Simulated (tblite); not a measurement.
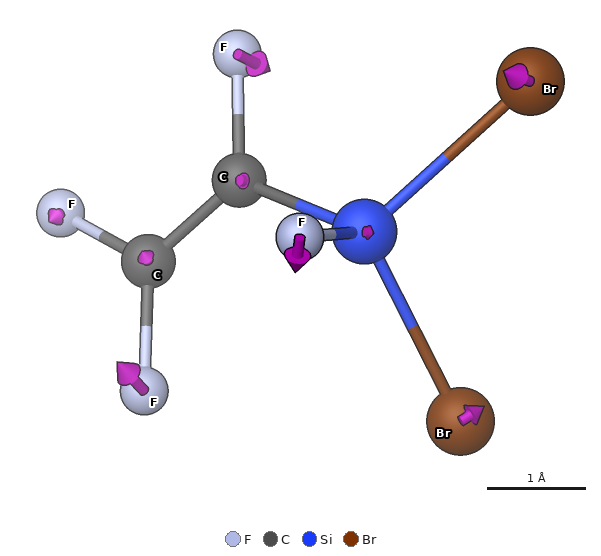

A relaxation of SiC2Br2F4. The starting structure is drawn; purple arrows show the displacements, at their true length. The two geometries are superimposed by the best rigid fit.

The picture is a ball-and-stick view, seen at a tilt.

Level of theory: tblite, GFN2-xTB geometry optimisation, gas phase. 

### Describe the change and its energy.

The largest move after the best rigid fit is that of an F atom, 0.56 Å. Largest moves by element: F 0.56 Å, Br 0.46 Å, C 0.18 Å, Si 0.12 Å. Among the contacts that change: Br–Si 2.290 → 2.177 Å, F–Si 1.682 → 1.594 Å, Br–Si 2.255 → 2.182 Å, C–F 1.385 → 1.323 Å. Among the angles between lasting bonds that change: F–C–F 121.2° → 111.2°, F–C–C 118.1° → 127.2°, Br–Si–Br 105.5° → 112.0°. Among other motions, groups turn about C–Si by about 30°. After 74 geometry steps the energy has fallen by 12.2 kcal/mol. Cost: 1 s on 1 thread of Arm Neoverse N1, with other jobs on the host.
